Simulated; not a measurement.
# Into the barrier: Re/LiF/Pt

The density of states of Re/LiF/Pt, layer by layer along the current (PBE). Dotted lines bound the barrier, the dashed one is the Fermi level; the scale's end colour stands for higher values too. The parts are Re hcp (0001), LiF rock salt (111) and Pt fcc (111). To fit on one net, parts of the stack are strained in the plane by up to 3.8 %. Spin–orbit coupling is left out. The barrier's end planes leave it with Li₄F₃ in the cell rather than whole units of LiF. The stack stands between vacuum, so its outermost layers are free surfaces.

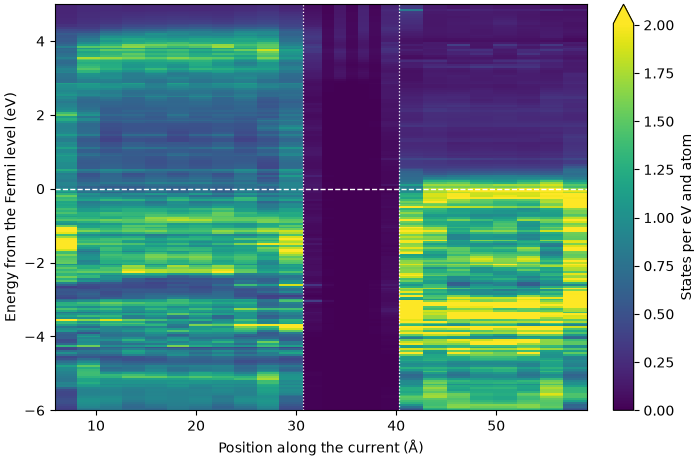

Within 0.15 eV of the Fermi level the layers inside the left electrode have about 0.69 states per eV and atom and those inside the right one about 1.8; the barrier's first layer has 0.10 (Li), its last one 0.036 (Li), and those between them 0.00023 to 0.0080 (F) and 0.00091 to 0.0015 (Li). States of a metal reach a little way into an insulator beside it; here few of them are left in the middle.

Values given without a source come from calculations.

Cost of the run (SCF, transmission and DOS, PBE, Li4Re11Pt8F3, 26 atoms, k-mesh 12×12×1, cutoff 420 eV): 3 min of wall time on 4 threads of Arm Neoverse V1, shared host.
